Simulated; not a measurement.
The calculation's input:

```
crystal:
  periodic: [false, false, false]
  atoms:
    - {symbol: Si, position_ang: [-1.029968, -0.007903, -0.414925]}
    - {symbol: F, position_ang: [0.147183, -2.313644, -0.012367]}
    - {symbol: O, position_ang: [-1.870752, -0.892612, 0.514991]}
    - {symbol: H, position_ang: [-0.682771, -2.073235, 0.404277]}
    - {symbol: H, position_ang: [-1.475366, 0.252266, -1.816406]}
    - {symbol: Si, position_ang: [0.936799, 1.085193, 0.245286]}
    - {symbol: H, position_ang: [0.664035, 2.547447, 0.255475]}
    - {symbol: H, position_ang: [1.329706, 0.612723, 1.591958]}
    - {symbol: H, position_ang: [1.981034, 0.789764, -0.768288]}
basis:
  gaussian: {orbitals: def2-TZVPP}
hamiltonian: {xc: pbe0, dispersion: d4}
output: {orbitals: {seedname: orbitals}}
```

Launched as:

```sh
dft run in.yaml --threads 4 --pin off --events-out ev --progress --plain --max-ram 9574MiB
```

A transition-state structure; geometry: PBE0-D4/def2-TZVP.

Theory: RKS PBE0-D4/def2-TZVPP.

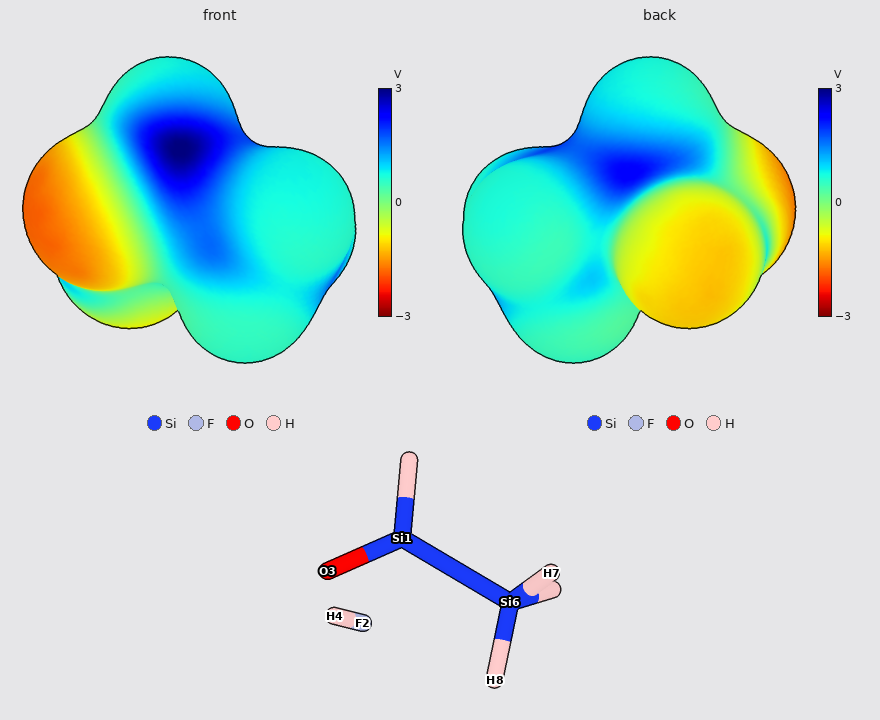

H$_{4}$OSi$_{2}$···HF. The electrostatic potential painted on the density surface at 0.002 e/bohr³, seen from the front and from behind; red is negative and blue positive. The bare structure is drawn below in the same view.

**Where is the surface potential most negative and most positive?**

The most negative region (about −1.8 V, or −42 kcal/mol for a unit charge) lies over O3, the most positive (about +2.8 V, or +65 kcal/mol for a unit charge) over Si1. O3 is a likely acceptor of a hydrogen bond.

The PBE0-D4/def2-TZVPP run behind this (9 atoms in its input) took 1.8 s (wall time) on 4 threads of Arm Neoverse V2. The host was shared, so the time is rough. The program was a development build.
